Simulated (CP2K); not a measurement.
# GeSiH6O (SMILES [SiH3][O][GeH3]): PM3

Aim: the energy change on altering one bond length of GeSiH6O at PM3, from 2 runs. 

Program for the calculation: CP2K 2026.2.

8 further runs of the same task are left out: 2 that didn't finish, 6 set aside as unsound or not needed.

## (1) The molecule

GeSiH6O: 9 atoms, total charge 0, spin state singlet. As SMILES, `[SiH3][O][GeH3]`. The shape is that of a PBE0-D4/def2-TZVP optimisation.

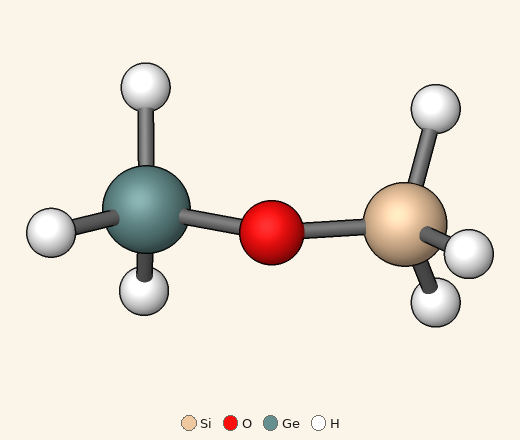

Viewed from a chosen angle; silicon light orange, oxygen red, germanium teal, hydrogen white.

## (2) A single-point energy at PM3

Contents of qs.inp:

```
&GLOBAL
   PROJECT_NAME qs
   RUN_TYPE ENERGY
   PRINT_LEVEL MEDIUM
&END

&FORCE_EVAL
   METHOD Quickstep
   &DFT
      CHARGE 0
      MULTIPLICITY 1
      ! Quickstep
      &QS
         METHOD PM3
         EPS_DEFAULT 1.0E-10
         &SE
            &COULOMB
               CUTOFF [angstrom] 50
               RC_RANGE [angstrom] 0
            &END
            &EXCHANGE
               CUTOFF [angstrom] 50
               RC_RANGE [angstrom] 0
            &END
         &END
      &END
      ! no periodic images
      &POISSON
         PERIODIC NONE
         POISSON_SOLVER ANALYTIC
      &END
      ! self-consistent field
      &SCF
         SCF_GUESS ATOMIC
         EPS_SCF 1.0E-06
         MAX_SCF 80
         ADDED_MOS 8
         &DIAGONALIZATION
            ALGORITHM STANDARD
         &END
         &MIXING
            METHOD DIRECT_P_MIXING
            ALPHA 0.4
         &END
      &END
      &PRINT
         &MOMENTS
            PERIODIC F
            REFERENCE COM
            MAX_MOMENT 1
         &END
         &MO ON
            ENERGIES T
            OCCUPATION_NUMBERS T
            NDIGITS 6
            &EACH
               QS_SCF 0
            &END
            ADD_LAST NUMERIC
         &END
         &HIRSHFELD OFF
         &END
      &END
   &END
   ! atoms, cell and kinds
   &SUBSYS
      ! vacuum box
      &CELL
         ABC [angstrom] 14 14.2 14.2
         PERIODIC NONE
      &END
      &COORD
         Si    -0.686600     1.033100    -0.921400
         O      0.592700     0.201900    -0.339400
         Ge     0.809800    -1.049500     0.901700
         H     -1.697500     0.113200    -1.514500
         H     -0.195800     1.964800    -1.966700
         H     -1.355600     1.810800     0.159300
         H      2.310800    -1.355600     0.917000
         H     -0.018800    -2.280500     0.498400
         H      0.329300    -0.484400     2.248700
      &END
      &TOPOLOGY
         &CENTER_COORDINATES
         &END
      &END
   &END
&END
```

Launch:

```bash
$ OMP_NUM_THREADS=1 cp2k.psmp -i qs.inp -o qs.out
```

Standard output:

```text
CP2K| version string:                                       CP2K version 2026.2
[...]
 GLOBAL| Method name                                                        CP2K
[...]
 GLOBAL| Run type                                                         ENERGY
[...]
                             - Atoms:                                          9
[...]
                             - Spherical basis functions:                     18
[...]
 Number of electrons:                                                         20
[...]
     1 P_Mix/Diag. 0.40E+00    0.0     0.80003037       -16.2520847786 -1.63E+01
[...]
    17 DIIS/Diag.  0.13E-06    0.0     0.00000044       -20.0739919126 -2.65E-12
  *** SCF run converged in    17 steps ***
  Core-core repulsion energy [eV]:                            821.41704028045740
  Core Hamiltonian energy [eV]:                              -842.90269548733647
  Two-electron integral energy [eV]:                        -1049.51088851993063
  Electronic energy [eV]:                                   -1367.65813974730190
  Total energy [eV]:                                         -546.24109946684450
  Atomic reference energy [eV]:                               544.30612976823761
  Heat of formation [kcal/mol]:                               -44.62146482335154
[...]
 SE_DIPOLE| Moment [Debye]          0.43094982       0.69760260      -0.81300372
 SE_DIPOLE| Derivative [a.u.]       0.00000000       0.00000000       0.00000000
 ENERGY| Total FORCE_EVAL ( QS ) energy [hartree]            -20.073991912588212
[...]
```

Wall time 1.1 s (1 thread of Intel Xeon at 2.70GHz, shared host); peak memory 0.18 GiB.

## (3) The distorted shape

Contents of mol.inp:

```
&GLOBAL
  PROJECT_NAME mol
  RUN_TYPE ENERGY
  PRINT_LEVEL MEDIUM
&END

&FORCE_EVAL
  METHOD Quickstep
  &DFT
    ! Quickstep
    &QS
      METHOD PM3
      EPS_DEFAULT 1.0E-10
      &SE
        &COULOMB
          CUTOFF [angstrom] 50
          RC_RANGE [angstrom] 0
        &END
        &EXCHANGE
          CUTOFF [angstrom] 50
          RC_RANGE [angstrom] 0
        &END
      &END
    &END
    &POISSON
      PERIODIC NONE
      POISSON_SOLVER ANALYTIC
    &END
    ! SCF settings
    &SCF
      SCF_GUESS ATOMIC
      EPS_SCF 1.0E-06
      MAX_SCF 80
      ADDED_MOS 8
      &DIAGONALIZATION
        ALGORITHM STANDARD
      &END
      &MIXING
        METHOD DIRECT_P_MIXING
        ALPHA 0.4
      &END
    &END
    ! extra output
    &PRINT
      &MOMENTS
        PERIODIC F
        REFERENCE COM
        MAX_MOMENT 1
      &END
      &MO ON
        ENERGIES T
        OCCUPATION_NUMBERS T
        NDIGITS 6
        &EACH
          QS_SCF 0
        &END
        ADD_LAST NUMERIC
      &END
      &HIRSHFELD OFF
      &END
    &END
  &END
  ! structure
  &SUBSYS
    ! box in angstrom
    &CELL
      ABC 14.2 14.4 14.3
      PERIODIC NONE
    &END
    &COORD
      Si    -0.878505     1.157787    -1.008705
      O      0.592700     0.201900    -0.339400
      Ge     0.809800    -1.049500     0.901700
      H     -1.889405     0.237887    -1.601805
      H     -0.387705     2.089487    -2.054005
      H     -1.547505     1.935487     0.071995
      H      2.310800    -1.355600     0.917000
      H     -0.018800    -2.280500     0.498400
      H      0.329300    -0.484400     2.248700
    &END
    &TOPOLOGY
      &CENTER_COORDINATES
      &END
    &END
  &END
&END
```

Launch:

```bash
$ OMP_NUM_THREADS=1 cp2k.psmp -i mol.inp > mol.out 2>&1
```

Standard output:

```text
CP2K| version string:                                       CP2K version 2026.2
[...]
 GLOBAL| Method name                                                        CP2K
[...]
 GLOBAL| Run type                                                         ENERGY
[...]
                             - Atoms:                                          9
[...]
                             - Spherical basis functions:                     18
[...]
 Number of electrons:                                                         20
[...]
     1 P_Mix/Diag. 0.40E+00    0.0     0.79549809       -16.3228059835 -1.63E+01
[...]
    18 DIIS/Diag.  0.21E-06    0.0     0.00000051       -20.0523391112 -2.07E-12
  *** SCF run converged in    18 steps ***
  Core-core repulsion energy [eV]:                            797.13445509938197
  Core Hamiltonian energy [eV]:                              -839.90065083777040
  Two-electron integral energy [eV]:                        -1005.77140207703383
  Electronic energy [eV]:                                   -1342.78635187628743
  Total energy [eV]:                                         -545.65189677690535
  Atomic reference energy [eV]:                               544.30612976823761
  Heat of formation [kcal/mol]:                               -31.03412693280442
[...]
 SE_DIPOLE| Moment [Debye]          0.98170287       0.33290848      -0.55511395
 SE_DIPOLE| Derivative [a.u.]       0.00000000       0.00000000       0.00000000
 ENERGY| Total FORCE_EVAL ( QS ) energy [hartree]            -20.052339111207544
[...]
```

It took 1.1 s on 1 thread of Intel Xeon at 2.70GHz, shared host; peak memory 0.19 GiB.

## (4) What came out

Level: PM3.

| quantity | value |
| --- | --- |
| first shape: total energy | -20.07399 Eh |
| first shape: dipole moment | 1.15 D |
| first shape: HOMO energy | -9.58 eV |
| first shape: LUMO energy | 0.45 eV |
| first shape: HOMO–LUMO gap | 10.03 eV |
| first shape: heat of formation | -44.6 kcal/mol |
| distorted shape: total energy | -20.05234 Eh |
| distorted shape: dipole moment | 1.18 D |
| distorted shape: HOMO energy | -9.75 eV |
| distorted shape: LUMO energy | 0.27 eV |
| distorted shape: HOMO–LUMO gap | 10.01 eV |
| distorted shape: heat of formation | -31.0 kcal/mol |
| energy change with the Si1–O2 bond stretched from 1.633 to 1.878 Å | 0.589 eV |

What this shows: With the Si1–O2 bond stretched from 1.633 to 1.878 Å the energy rises by 0.59 eV (56.8 kJ/mol). The first shape isn't relaxed at this level, so the change isn't measured from a minimum.
